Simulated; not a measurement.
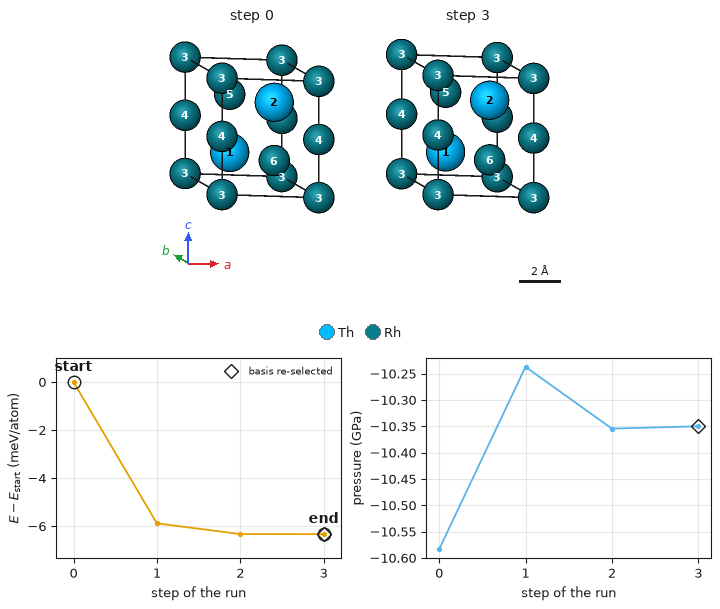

First and last geometry of a relaxation of solid ThRh₂ (built on the InNi2 type) (coarse preliminary run), with the history of the run. A spheres-only model of the cell of the calculation, seen slightly off an axis.

Level of theory: DFT PBEsol, scalar-relativistic, plane waves, PAW.

The input:
```yaml
crystal:
  lattice:
    - [4.8189873523, 0.0, 0.0]
    - [-2.4094936762, 4.1733654676, 0.0]
    - [0.0, 0.0, 5.9045834043]
  atoms:
    - { symbol: Th, position: [0.3333333333, 0.6666666667, 0.25] }
    - { symbol: Th, position: [0.6666666667, 0.3333333333, 0.75] }
    - { symbol: Rh, position: [0.0, 0.0, 0.0] }
    - { symbol: Rh, position: [0.0, 0.0, 0.5] }
    - { symbol: Rh, position: [0.3333333333, 0.6666666667, 0.75] }
    - { symbol: Rh, position: [0.6666666667, 0.3333333333, 0.25] }
basis:
  ecutwfc: 420
  ecutrho_ratio: 4
kpoints:
  mp_grid: { grid: [4, 4, 4] }
hamiltonian:
  xc: pbesol
scf:
  occupations: { method: gaussian, width: 0.05 }
output:
  forces: true
  stress: true
  eigenvalues: true
relax:
  f_tol: 0.04
  max_steps: 40
  cell: { stress_tol: 0.4, fix: [volume] }
```

Launched with:
```bash
dft run input.yaml --threads 4 --pin off --max-ram 8192MiB --backend cpu --events-out ev --progress --plain --runs-dir out
```

Q: Did the run converge, and what did it change?

A: It converged. After 2 accepted moves (3 points after the start) the energy has fallen by 6.3 meV per atom. All forces vanish by symmetry, so only the cell relaxes. The pressure goes from −10.58 to −10.35 GPa. At 1 point the geometry stayed and the basis and grid were re-selected for the new cell (energy shift of less than 0.05 meV per atom at most each time). No atom moves by more than 0.005 Å relative to the cell. The drawn cell changes at constant volume: a = b 4.819 → 4.761 Å (−1.2 %), c 5.905 → 6.050 Å (+2.5 %). Near-neighbour distances that change, for instance: Th1–Rh5 2.952 → 3.025 Å, Rh3–Rh4 2.952 → 3.025 Å, Th1–Rh6 2.782 → 2.749 Å, Th1–Rh3 3.150 → 3.137 Å. The space group stays P6_3/mmc (No. 194).

```
step  E − E(0), meV/atom  pressure, GPa                      note
   0                0.00         -10.58                          
   1               -5.88         -10.24                          
   2               -6.32         -10.35                          
   3               -6.33         -10.35  same geometry, new basis
```

Time and hardware: a run of the PBEsol fixed-volume relaxation behind this (6 atoms in its input) needed 6.1 s (wall time) on 4 threads of Arm Neoverse V1, with a peak memory of 0.53 GiB. The host was shared, so the time is rough. The program was a development build.
